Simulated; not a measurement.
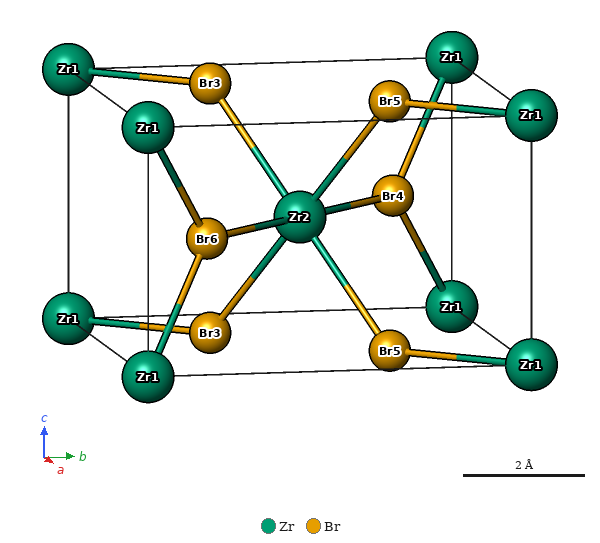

The structure as given in the input (ball-and-stick view of the cell of the calculation, seen slightly off an axis; atoms are numbered from 1 in the order of the input). Near neighbours in the crystal (not all of them lie inside the picture): Zr has 6 Br at 2.75 to 2.81 Å; Br has 3 Zr at 2.75 to 2.81 Å.

**Run report: ZrBr$_{2}$, geometry relaxation (part 1 of 2)**

ZrBr$_{2}$ (P4₂/mnm, 6 atoms in the cell), computed with DFT PBE, scalar-relativistic, plane waves, PAW, no spin polarisation.

The structure was made by swapping elements on the sites of another compound; it need not be a known phase. It belongs to a series of runs on one base structure; here: rutile type (P4_2/mnm, No. 136). Figures and captions count atoms from 1; the log counts them from 0 in places.

Input file
```yaml
crystal:
  lattice:
    - [6.4903400471, 0.0, 0.0]
    - [0.0, 6.4903400471, 0.0]
    - [0.0, 0.0, 4.1804345232]
  atoms:
    - { symbol: Zr, position: [0.0, 0.0, 0.0] }
    - { symbol: Zr, position: [0.5, 0.5, 0.5] }
    - { symbol: Br, position: [0.306, 0.306, 0.0] }
    - { symbol: Br, position: [0.194, 0.806, 0.5] }
    - { symbol: Br, position: [0.694, 0.694, 0.0] }
    - { symbol: Br, position: [0.806, 0.194, 0.5] }
basis:
  ecutwfc: 420
kpoints:
  mp_grid: { grid: [4, 4, 4] }
hamiltonian:
  xc: pbe
scf:
  occupations: { method: gaussian, width: 0.1 }
  lower_state_search: "off"
output:
  forces: true
  stress: true
  eigenvalues: true
relax:
  adjacent_minimum: "off"
  f_tol: 0.04
  max_steps: 70
  cell: { stress_tol: 0.4 }
```

Run on 1 thread of Arm Neoverse V1, 24 GiB of memory available, shared host.

Run as:
```bash
dft run input.yaml --threads 1 --pin off --max-ram 2560MiB --backend cpu --events-out ev --progress --plain --runs-dir out
```

Log
```
Engine: dft, aarch64-unknown-linux-gnu
Pseudopotentials: kind: paw
Pseudopotential: Zr, paw, valence charge 12, recommended cutoff 420 eV (normal), Zr.paw
Pseudopotential: Br, paw, valence charge 7, recommended cutoff 420 eV (normal), Br.paw
Functional definition: PBE
  parameter kappa = 0.804
  parameter beta = 0.06672455060314922
  exchange = pbe_x(kappa = kappa, mu = beta*pi^2/3)
  correlation = pbe_c(beta = beta)
Crystal: 6 atoms, lattice volume = 176.099 Å³
Basis set: ecut = 420 eV, 3385 PW (Γ), exchange–correlation on 90×90×60 points (8 copies of the dense FFT grid, shifted against one another)
Bands: 32, of which v1, the nominal top of the filled ones, is band 26 counted from 1 (25 counted from 0)
Symmetry: 16 space group operations
Space group: P42/mnm (ITA 136), of the structure as read, at distance tolerance 5.6e-5 Å
k-points: 18 of 64
Non-local potential: Zr, projectors of the file, l = 0: 3, l = 1: 2, l = 2: 2, l = 3: 2
Non-local potential: Br, projectors of the file, l = 0: 2, l = 1: 2, l = 2: 2
PAW form: soft (Blöchl's): semilocal exchange-correlation on the pseudo side does not see the compensation charge
PAW one-centre angular grid: Zr, 590 points (default); XC on 64 Gauss nodes
PAW one-centre angular grid: Br, 110 points (default); XC on 64 Gauss nodes
Initial density: superposition of atomic densities (neutral atoms: chi_scale 0, normalization atom), corrected by the library's trained network
Initial wavefunctions: pseudopotential atomic-orbital guess
Functional: x = pbe(κ = 0.804, μ = 0.2195149727645171), c = pbe(β = 0.06672455060314922)
SCF iter   1: F=—  HF=-19505.139169 eV  |F-HF|=—  |Δ(HF+E_count)|=         —  Δρ=5.75e-3  dr2=3.99e-2  ethr=1.77e-3  ⟨swp⟩=6.6  Hψ=2663  notcnv=0
preconditioner: auto → LDOS  [metal: Δε(μ)=0.030 eV  Ē_g=5.669 eV  σ=0.100 eV  W_gap=0.17  n_scr=38 (ndim 8)  ℏωp=14.8 eV  f_vac=0.045  D(μ)=9.83/eV (n_scr^D=96)  β→1.0]
SCF iter   2: F=—  HF=-19505.139071 eV  |F-HF|=—  |Δ(HF+E_count)|=   9.86e-5  Δρ=2.92e-3  dr2=9.56e-3  ethr=7.67e-5  ⟨swp⟩=2.0  Hψ=1244  notcnv=0  defer=2
SCF iter   3: F=—  HF=-19505.137272 eV  |F-HF|=—  |Δ(HF+E_count)|=   1.80e-3  Δρ=5.71e-4  dr2=6.20e-4  ethr=1.84e-5  ⟨swp⟩=2.0  Hψ=1036  notcnv=0  defer=2
SCF iter   4: F=—  HF=-19505.137317 eV  |F-HF|=—  |Δ(HF+E_count)|=   4.50e-5  Δρ=1.88e-4  dr2=5.83e-5  ethr=1.19e-6  ⟨swp⟩=2.0  Hψ=815  notcnv=0  defer=2
SCF iter   5: F=—  HF=-19505.137285 eV  |F-HF|=—  |Δ(HF+E_count)|=   3.18e-5  Δρ=5.70e-5  dr2=9.30e-6  ethr=1.12e-7  ⟨swp⟩=2.3  Hψ=944  notcnv=0  defer=2
SCF iter   6: F=—  HF=-19505.137286 eV  |F-HF|=—  |Δ(HF+E_count)|=   8.99e-7  Δρ=2.76e-5  dr2=2.04e-6  ethr=1.79e-8  ⟨swp⟩=2.6  Hψ=931  notcnv=0  defer=2
SCF iter   7: F=—  HF=-19505.137286 eV  |F-HF|=—  |Δ(HF+E_count)|=   3.36e-7  Δρ=1.28e-5  dr2=5.09e-7  ethr=3.93e-9  ⟨swp⟩=2.5  Hψ=954  notcnv=0  defer=2
SCF iter   8: F=-19505.137286 eV  HF=-19505.137286 eV  |F-HF|=3.37e-8  |Δ(HF+E_count)|=   4.85e-8  Δρ=6.00e-6  dr2=6.51e-8  ethr=1.92e-10  ⟨swp⟩=4.1  Hψ=2548  notcnv=0
SCF 1 converged in 8 iterations: F = -19505.137286 eV  dr2 = 6.51e-8
  greatest PAW one-centre occupation: 0.996 electrons in one spin orbital (limit 2), on the Zr atom at site 1 (counted from 0), in its partial waves of l = 0
relax step   1: F+E_penalty+E_count = -19505.13728562 eV  Δ(F+E_penalty+E_count) = +0.000e0 eV  max|allowed force component| = 4.437e-1 eV/Å  Δτ_max = 0.0000 Å  P = -1.075 GPa  Ω = 176.099 Å³  (8 SCF iters, dr2 threshold 1.00e-7 eV, accepted)
Crystal: 6 atoms, lattice volume = 170.701 Å³
Basis set: ecut = 420 eV, 3345 PW (Γ), exchange–correlation on 90×90×60 points (8 copies of the dense FFT grid, shifted against one another)
Initial density: handed on by an earlier stage of this run
Initial wavefunctions: those handed on with the density
iter 1 solved again at ethr=1.42e-4 eV; its pass at ethr=3.10e-3 eV (dr2=7.37e-2 eV) is discarded
SCF iter   1: F=—  HF=-19505.534273 eV  |F-HF|=—  |Δ(HF+E_count)|=         —  Δρ=6.68e-3  dr2=7.55e-2  ethr=1.42e-4  ⟨swp⟩=1.5  Hψ=3473  notcnv=0
preconditioner: auto → LDOS  [metal: Δε(μ)=0.021 eV  Ē_g=8.392 eV  σ=0.100 eV  W_gap=0.12  n_scr=38 (ndim 8)  ℏωp=17.0 eV  f_vac=0.040  D(μ)=8.51/eV (n_scr^D=70)  β→1.0]
SCF iter   2: F=—  HF=-19505.526690 eV  |F-HF|=—  |Δ(HF+E_count)|=   7.58e-3  Δρ=3.15e-3  dr2=1.65e-2  ethr=1.42e-4  ⟨swp⟩=2.1  Hψ=1033  notcnv=0
SCF iter   3: F=—  HF=-19505.523241 eV  |F-HF|=—  |Δ(HF+E_count)|=   3.45e-3  Δρ=1.04e-3  dr2=2.50e-3  ethr=3.18e-5  ⟨swp⟩=2.1  Hψ=1028  notcnv=0
SCF iter   4: F=—  HF=-19505.522947 eV  |F-HF|=—  |Δ(HF+E_count)|=   2.94e-4  Δρ=3.60e-4  dr2=4.59e-4  ethr=4.81e-6  ⟨swp⟩=2.7  Hψ=983  notcnv=0
SCF iter   5: F=—  HF=-19505.522875 eV  |F-HF|=—  |Δ(HF+E_count)|=   7.22e-5  Δρ=1.66e-4  dr2=6.39e-5  ethr=8.82e-7  ⟨swp⟩=2.0  Hψ=826  notcnv=0
SCF iter   6: F=—  HF=-19505.522863 eV  |F-HF|=—  |Δ(HF+E_count)|=   1.20e-5  Δρ=5.09e-5  dr2=7.01e-6  ethr=1.23e-7  ⟨swp⟩=3.0  Hψ=1150  notcnv=0
SCF iter   7: F=-19505.522863 eV  HF=-19505.522863 eV  |F-HF|=2.23e-7  |Δ(HF+E_count)|=   1.23e-7  Δρ=1.48e-5  dr2=4.57e-7  ethr=1.15e-9  ⟨swp⟩=5.2  Hψ=2831  notcnv=0
the search or the solves at the SCF's close seem to have found levels that the self-consistency loop had missed (the run counts 2). By its estimate they hold under 1e-12 electrons; where the run keeps them, the occupations were computed again with them
SCF 2 converged in 7 iterations: F = -19505.522863 eV  dr2 = 4.57e-7
relax step   2: F+E_penalty+E_count = -19505.52286255 eV  Δ(F+E_penalty+E_count) = -3.856e-1 eV  max|allowed force component| = 9.355e-2 eV/Å  Δτ_max = 0.1414 Å  P = -0.694 GPa  Ω = 170.701 Å³  energy of the carried Pulay correction = +4.652e-4 eV  (7 SCF iters, dr2 threshold 6.00e-7 eV, accepted)
Crystal: 6 atoms, lattice volume = 166.849 Å³
Basis set: ecut = 420 eV, 3245 PW (Γ), exchange–correlation on 90×90×60 points (8 copies of the dense FFT grid, shifted against one another)
iter 1 solved again at ethr=1.77e-4 eV; its pass at ethr=3.10e-3 eV (dr2=9.22e-2 eV) is discarded
SCF iter   1: F=—  HF=-19505.852507 eV  |F-HF|=—  |Δ(HF+E_count)|=         —  Δρ=5.98e-3  dr2=9.48e-2  ethr=1.77e-4  ⟨swp⟩=1.1  Hψ=3503  notcnv=0
preconditioner: auto → LDOS  [insulator: Δε(μ)=0.117 eV  Ē_g=8.594 eV  σ=0.100 eV  W_gap=0.53  n_scr=38 (ndim 8)  ℏωp=17.2 eV  f_vac=0.048  D(μ)=6.67/eV (n_scr^D=66)  ε∞_Penn≈5.0  β→1.0]
SCF iter   2: F=—  HF=-19505.831946 eV  |F-HF|=—  |Δ(HF+E_count)|=   2.06e-2  Δρ=3.91e-3  dr2=2.66e-2  ethr=1.77e-4  ⟨swp⟩=2.1  Hψ=1134  notcnv=0
SCF iter   3: F=—  HF=-19505.825484 eV  |F-HF|=—  |Δ(HF+E_count)|=   6.46e-3  Δρ=8.80e-4  dr2=2.31e-3  ethr=5.11e-5  ⟨swp⟩=2.9  Hψ=1067  notcnv=0
SCF iter   4: F=—  HF=-19505.825222 eV  |F-HF|=—  |Δ(HF+E_count)|=   2.62e-4  Δρ=3.31e-4  dr2=3.54e-4  ethr=4.43e-6  ⟨swp⟩=2.0  Hψ=820  notcnv=0
SCF iter   5: F=—  HF=-19505.825183 eV  |F-HF|=—  |Δ(HF+E_count)|=   3.93e-5  Δρ=1.24e-4  dr2=3.28e-5  ethr=6.81e-7  ⟨swp⟩=2.0  Hψ=857  notcnv=0
SCF iter   6: F=—  HF=-19505.825180 eV  |F-HF|=—  |Δ(HF+E_count)|=   2.76e-6  Δρ=3.74e-5  dr2=2.91e-6  ethr=6.32e-8  ⟨swp⟩=2.0  Hψ=1016  notcnv=0
SCF iter   7: F=-19505.825181 eV  HF=-19505.825181 eV  |F-HF|=4.48e-8  |Δ(HF+E_count)|=   1.65e-7  Δρ=9.41e-6  dr2=1.35e-7  ethr=1.15e-9  ⟨swp⟩=7.2  Hψ=2781  notcnv=0
SCF 3 converged in 7 iterations: F = -19505.825181 eV  dr2 = 1.35e-7
relax step   3: F+E_penalty+E_count = -19505.82518051 eV  Δ(F+E_penalty+E_count) = -3.023e-1 eV  max|allowed force component| = 3.564e-2 eV/Å  Δτ_max = 0.0365 Å  P = -0.023 GPa  Ω = 166.849 Å³  energy of the carried Pulay correction = +8.062e-4 eV  (7 SCF iters, dr2 threshold 6.00e-7 eV, accepted)
Crystal: 6 atoms, lattice volume = 164.389 Å³
Basis set: ecut = 420 eV, 3191 PW (Γ), exchange–correlation on 90×90×60 points (8 copies of the dense FFT grid, shifted against one another)
iter 1 solved again at ethr=2.70e-4 eV; its pass at ethr=3.10e-3 eV (dr2=1.40e-1 eV) is discarded
SCF iter   1: F=—  HF=-19506.104466 eV  |F-HF|=—  |Δ(HF+E_count)|=         —  Δρ=7.58e-3  dr2=1.44e-1  ethr=2.70e-4  ⟨swp⟩=1.0  Hψ=3588  notcnv=0
preconditioner: auto → LDOS  [metal: Δε(μ)=0.084 eV  Ē_g=8.631 eV  σ=0.100 eV  W_gap=0.39  n_scr=38 (ndim 8)  ℏωp=17.4 eV  f_vac=0.056  D(μ)=6.07/eV (n_scr^D=46)  β→1.0]
SCF iter   2: F=—  HF=-19506.071727 eV  |F-HF|=—  |Δ(HF+E_count)|=   3.27e-2  Δρ=5.19e-3  dr2=4.39e-2  ethr=2.70e-4  ⟨swp⟩=2.0  Hψ=1145  notcnv=0
SCF iter   3: F=—  HF=-19506.062328 eV  |F-HF|=—  |Δ(HF+E_count)|=   9.40e-3  Δρ=1.05e-3  dr2=2.97e-3  ethr=8.45e-5  ⟨swp⟩=2.0  Hψ=1046  notcnv=0
SCF iter   4: F=—  HF=-19506.062163 eV  |F-HF|=—  |Δ(HF+E_count)|=   1.65e-4  Δρ=3.37e-4  dr2=2.96e-4  ethr=5.71e-6  ⟨swp⟩=2.1  Hψ=850  notcnv=0
SCF iter   5: F=—  HF=-19506.062173 eV  |F-HF|=—  |Δ(HF+E_count)|=   9.69e-6  Δρ=1.24e-4  dr2=2.95e-5  ethr=5.69e-7  ⟨swp⟩=2.0  Hψ=869  notcnv=0
SCF iter   6: F=—  HF=-19506.062170 eV  |F-HF|=—  |Δ(HF+E_count)|=   2.46e-6  Δρ=4.06e-5  dr2=3.31e-6  ethr=5.67e-8  ⟨swp⟩=2.1  Hψ=1007  notcnv=0
SCF iter   7: F=-19506.062171 eV  HF=-19506.062171 eV  |F-HF|=1.08e-7  |Δ(HF+E_count)|=   2.61e-7  Δρ=1.28e-5  dr2=2.57e-7  ethr=1.15e-9  ⟨swp⟩=7.3  Hψ=2775  notcnv=0
SCF 4 converged in 7 iterations: F = -19506.062171 eV  dr2 = 2.57e-7
relax step   4: F+E_penalty+E_count = -19506.06217054 eV  Δ(F+E_penalty+E_count) = -2.370e-1 eV  max|allowed force component| = 2.327e-2 eV/Å  Δτ_max = 0.0342 Å  P = +0.381 GPa  Ω = 164.389 Å³  energy of the carried Pulay correction = +1.028e-3 eV  (7 SCF iters, dr2 threshold 6.00e-7 eV, accepted)
Crystal: 6 atoms, lattice volume = 162.920 Å³
Basis set: ecut = 420 eV, 3199 PW (Γ), exchange–correlation on 90×90×60 points (8 copies of the dense FFT grid, shifted against one another)
iter 1 solved again at ethr=3.05e-4 eV; its pass at ethr=3.10e-3 eV (dr2=1.59e-1 eV) is discarded
SCF iter   1: F=—  HF=-19506.103929 eV  |F-HF|=—  |Δ(HF+E_count)|=         —  Δρ=8.42e-3  dr2=1.62e-1  ethr=3.05e-4  ⟨swp⟩=1.1  Hψ=3633  notcnv=0
preconditioner: auto → LDOS  [metal: Δε(μ)=0.020 eV  Ē_g=8.522 eV  σ=0.100 eV  W_gap=0.11  n_scr=30 (ndim 8)  ℏωp=17.5 eV  f_vac=0.064  D(μ)=6.67/eV (n_scr^D=54)  β→1.0]
SCF iter   2: F=—  HF=-19506.069759 eV  |F-HF|=—  |Δ(HF+E_count)|=   3.42e-2  Δρ=6.48e-3  dr2=6.02e-2  ethr=3.05e-4  ⟨swp⟩=2.1  Hψ=1150  notcnv=0
SCF iter   3: F=—  HF=-19506.059617 eV  |F-HF|=—  |Δ(HF+E_count)|=   1.01e-2  Δρ=1.00e-3  dr2=2.05e-3  ethr=1.16e-4  ⟨swp⟩=2.0  Hψ=1064  notcnv=0  defer=1
SCF iter   4: F=—  HF=-19506.059945 eV  |F-HF|=—  |Δ(HF+E_count)|=   3.28e-4  Δρ=2.80e-4  dr2=1.25e-4  ethr=3.94e-6  ⟨swp⟩=2.3  Hψ=913  notcnv=0  defer=1
SCF iter   5: F=—  HF=-19506.059995 eV  |F-HF|=—  |Δ(HF+E_count)|=   5.05e-5  Δρ=8.94e-5  dr2=1.24e-5  ethr=2.40e-7  ⟨swp⟩=2.0  Hψ=904  notcnv=0  defer=1
SCF iter   6: F=—  HF=-19506.059996 eV  |F-HF|=—  |Δ(HF+E_count)|=   6.77e-7  Δρ=2.27e-5  dr2=1.08e-6  ethr=2.38e-8  ⟨swp⟩=2.5  Hψ=980  notcnv=0  defer=1
SCF iter   7: F=-19506.059996 eV  HF=-19506.059996 eV  |F-HF|=1.53e-7  |Δ(HF+E_count)|=   1.52e-7  Δρ=9.48e-6  dr2=2.41e-7  ethr=1.15e-9  ⟨swp⟩=6.3  Hψ=2373  notcnv=0
SCF 5 converged in 7 iterations: F = -19506.059996 eV  dr2 = 2.41e-7
relax step   5: F+E_penalty+E_count = -19506.05999588 eV  Δ(F+E_penalty+E_count) = +2.175e-3 eV  max|allowed force component| = 1.068e-1 eV/Å  Δτ_max = 0.0543 Å  P = +0.631 GPa  Ω = 162.920 Å³  energy of the carried Pulay correction = +1.162e-3 eV  (7 SCF iters, dr2 threshold 6.00e-7 eV, rejected (line search))
Crystal: 6 atoms, lattice volume = 165.565 Å³
Basis set: ecut = 420 eV, 3239 PW (Γ), exchange–correlation on 90×90×60 points (8 copies of the dense FFT grid, shifted against one another)
iter 1 solved again at ethr=6.69e-5 eV; its pass at ethr=3.10e-3 eV (dr2=3.48e-2 eV) is discarded
SCF iter   1: F=—  HF=-19506.116886 eV  |F-HF|=—  |Δ(HF+E_count)|=         —  Δρ=3.73e-3  dr2=3.50e-2  ethr=6.69e-5  ⟨swp⟩=2.1  Hψ=3478  notcnv=0
preconditioner: auto → LDOS  [metal: Δε(μ)=0.012 eV  Ē_g=8.519 eV  σ=0.100 eV  W_gap=0.07  n_scr=38 (ndim 8)  ℏωp=17.3 eV  f_vac=0.063  D(μ)=6.84/eV (n_scr^D=70)  β→1.0]
SCF iter   2: F=—  HF=-19506.109886 eV  |F-HF|=—  |Δ(HF+E_count)|=   7.00e-3  Δρ=2.77e-3  dr2=1.13e-2  ethr=6.69e-5  ⟨swp⟩=2.1  Hψ=1046  notcnv=0
SCF iter   3: F=—  HF=-19506.107432 eV  |F-HF|=—  |Δ(HF+E_count)|=   2.45e-3  Δρ=5.01e-4  dr2=5.97e-4  ethr=2.17e-5  ⟨swp⟩=2.0  Hψ=974  notcnv=0
SCF iter   4: F=—  HF=-19506.107455 eV  |F-HF|=—  |Δ(HF+E_count)|=   2.33e-5  Δρ=1.64e-4  dr2=6.81e-5  ethr=1.15e-6  ⟨swp⟩=2.3  Hψ=862  notcnv=0
SCF iter   5: F=—  HF=-19506.107453 eV  |F-HF|=—  |Δ(HF+E_count)|=   2.33e-6  Δρ=5.73e-5  dr2=6.97e-6  ethr=1.31e-7  ⟨swp⟩=2.0  Hψ=860  notcnv=0
SCF iter   6: F=—  HF=-19506.107450 eV  |F-HF|=—  |Δ(HF+E_count)|=   3.44e-6  Δρ=1.92e-5  dr2=7.30e-7  ethr=1.34e-8  ⟨swp⟩=2.2  Hψ=927  notcnv=0
SCF iter   7: F=—  HF=-19506.107452 eV  |F-HF|=—  |Δ(HF+E_count)|=   2.52e-6  Δρ=6.54e-6  dr2=9.10e-8  ethr=1.40e-9  ⟨swp⟩=2.2  Hψ=1026  notcnv=0
SCF iter   8: F=-19506.107452 eV  HF=-19506.107452 eV  |F-HF|=2.06e-9  |Δ(HF+E_count)|=   3.35e-9  Δρ=1.48e-6  dr2=2.07e-9  ethr=7.38e-12  ⟨swp⟩=4.6  Hψ=2841  notcnv=0
SCF 6 converged in 8 iterations: F = -19506.107452 eV  dr2 = 2.07e-9
relax step   6: F+E_penalty+E_count = -19506.10745222 eV  Δ(F+E_penalty+E_count) = -4.528e-2 eV  max|allowed force component| = 1.035e-2 eV/Å  Δτ_max = 0.0221 Å  P = -0.154 GPa  Ω = 165.565 Å³  energy of the carried Pulay correction = +9.216e-4 eV  (8 SCF iters, accepted)
Basis set: ecut = 420 eV, 3239 PW (Γ), exchange–correlation on 96×96×48 points (8 copies of the dense FFT grid, shifted against one another)
Initial wavefunctions: pseudopotential atomic-orbital guess (no wavefunctions were taken with the density)
iter 1 solved again at ethr=8.85e-7 eV; its pass at ethr=3.10e-3 eV (dr2=4.60e-4 eV) is discarded
SCF iter   1: F=—  HF=-19506.107486 eV  |F-HF|=—  |Δ(HF+E_count)|=         —  Δρ=1.06e-4  dr2=1.83e-6  ethr=8.85e-7  ⟨swp⟩=3.0  Hψ=4369  notcnv=0
preconditioner: auto → LDOS  [metal: Δε(μ)=0.010 eV  Ē_g=8.514 eV  σ=0.100 eV  W_gap=0.06  n_scr=38 (ndim 8)  ℏωp=17.3 eV  f_vac=0.062  D(μ)=6.72/eV (n_scr^D=50)  β→1.0]
SCF iter   2: F=—  HF=-19506.107551 eV  |F-HF|=—  |Δ(HF+E_count)|=   6.55e-5  Δρ=1.11e-5  dr2=1.17e-7  ethr=3.52e-9  ⟨swp⟩=2.3  Hψ=1089  notcnv=0
SCF iter   3: F=—  HF=-19506.107551 eV  |F-HF|=—  |Δ(HF+E_count)|=   2.28e-8  Δρ=4.26e-6  dr2=2.26e-8  ethr=2.25e-10  ⟨swp⟩=2.0  Hψ=1039  notcnv=0
SCF iter   4: F=-19506.107551 eV  HF=-19506.107551 eV  |F-HF|=6.55e-11  |Δ(HF+E_count)|=   3.79e-9  Δρ=8.50e-7  dr2=6.34e-10  ethr=7.38e-12  ⟨swp⟩=4.3  Hψ=2705  notcnv=0
SCF 7 converged in 4 iterations: F = -19506.107551 eV  dr2 = 6.34e-10
relax step   7: F+E_penalty+E_count = -19506.10755121 eV  Δ(F+E_penalty+E_count) = -9.898e-5 eV  max|allowed force component| = 1.042e-2 eV/Å  Δτ_max = 0.0000 Å  P = -0.153 GPa  Ω = 165.565 Å³  stress off target by 1.68e-1 GPa  SCF on the basis re-selected at this cell (its energy is not comparable with the rows above)  (4 SCF iters)
```

The PBE cell relaxation behind this (6 atoms in its input) needed 56 s of wall time on one thread of Arm Neoverse V1. The machine was shared with other jobs. The program was a development build.
